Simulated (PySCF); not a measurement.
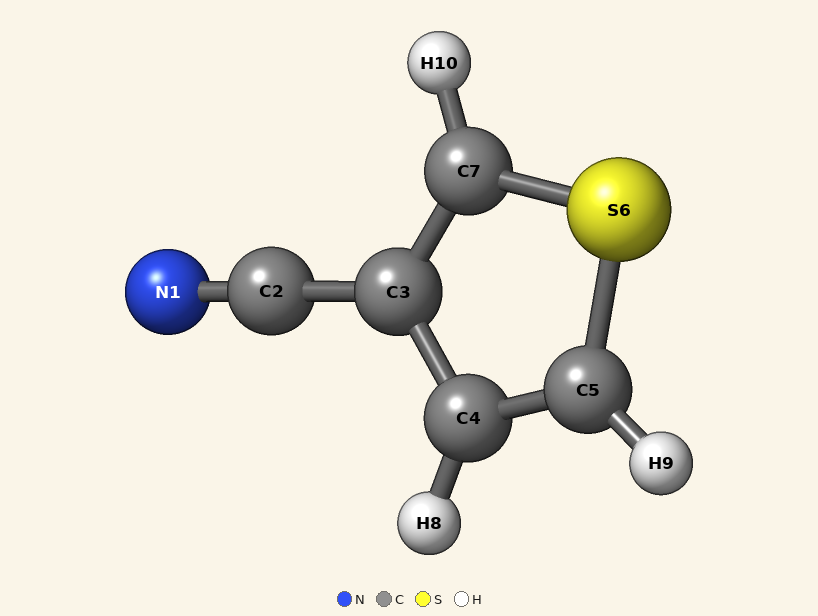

The geometry was computed by an optimisation with GFN2-xTB. No frequency run is at hand to confirm it as a minimum. Method: delta-SCF UKS SCAN, pcX-2 on the ionised atom, pcseg-1 elsewhere, spin-free X2C (PySCF 2.14.0).

Give the core-electron binding energies (to vacuum; p and d levels without spin–orbit splitting) of N1 1s, C2 1s, C3 1s, C4 1s, C5 1s, S6 1s, S6 2p, C7 1s.

```
atom  level  binding energy (eV)
  N1     1s                404.7
  C2     1s                292.1
  C3     1s                291.9
  C4     1s                291.1
  C5     1s                291.4
  S6     1s               2478.7
  S6     2p                171.2
  C7     1s                291.4
```

The PySCF run behind this (10 atoms in its input) took 62 s (wall time) on one thread (processor not recorded).
